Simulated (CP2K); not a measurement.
# Allylamine: bond lengths and angles

Allylamine (C₃H₇N), its geometry optimised with PBE in CP2K. Hydrogen atoms carry no label.

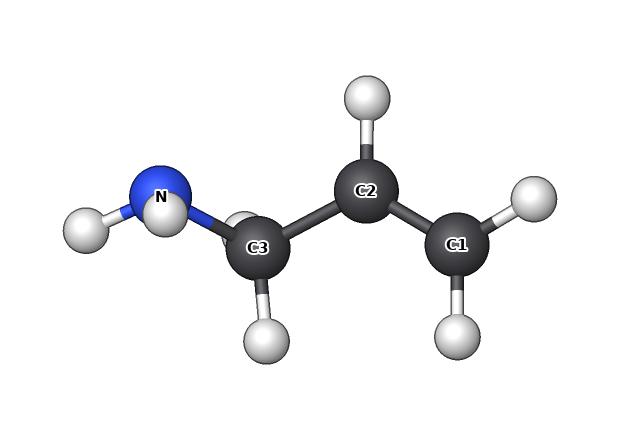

The atoms other than hydrogen don't lie in one plane. Among the bonds without hydrogen the shortest is a C–C bond with 1.337 Å, the longest a C–C bond with 1.501 Å. As a rule a carbon–carbon single bond measures about 1.54 Å, a double bond 1.34 Å and a triple bond 1.20 Å, so the lengths tell the bonds apart.

| bond | length (Å) |
| --- | --- |
| C1–C2 | 1.337 |
| C2–C3 | 1.501 |
| C3–N | 1.475 |

| angle | degrees |
| --- | --- |
| C1–C2–C3 | 124.6 |
| C2–C3–N | 110.0 |

Cost of the run (CP2K, relaxation, PBE, C3H7N, 11 atoms, basis TZV2P-MOLOPT): 3.5 min of wall time on 2 threads of Arm Neoverse V2, shared host.
